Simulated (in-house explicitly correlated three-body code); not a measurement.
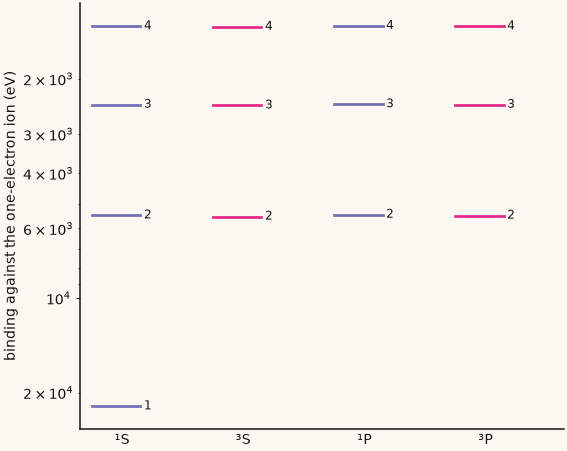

Two electrons around a point charge Z = 40.953. Computed variationally in 260 exponentially correlated functions with an in-house code, non-relativistic, converged to about 10⁻⁸ of the energy. The plot shows the bound S and P states that converged, by term and principal number n, on a logarithmic scale of binding.

Q: How do singlets and triplets lie?

A: The ground state is bound by 22.13 keV. The n = 2 states drawn run, from the deepest, 2 ³S (5497 eV), 2 ³P (5455 eV), 2 ¹S (5449 eV), 2 ¹P (5419 eV). Exchange puts 2 ³S below 2 ¹S by 47.1 eV and 2 ³P below 2 ¹P by 35.8 eV. Quantum defects n − (Z − 1)/√(2 E(binding)): 2 ³S 0.012, 2 ³P 0.005, 2 ¹S 0.004, 2 ¹P −0.002.

Timing: the run behind this needed 21 s on one thread of AMD EPYC 9R14 (Zen 4). The host was shared with other jobs.
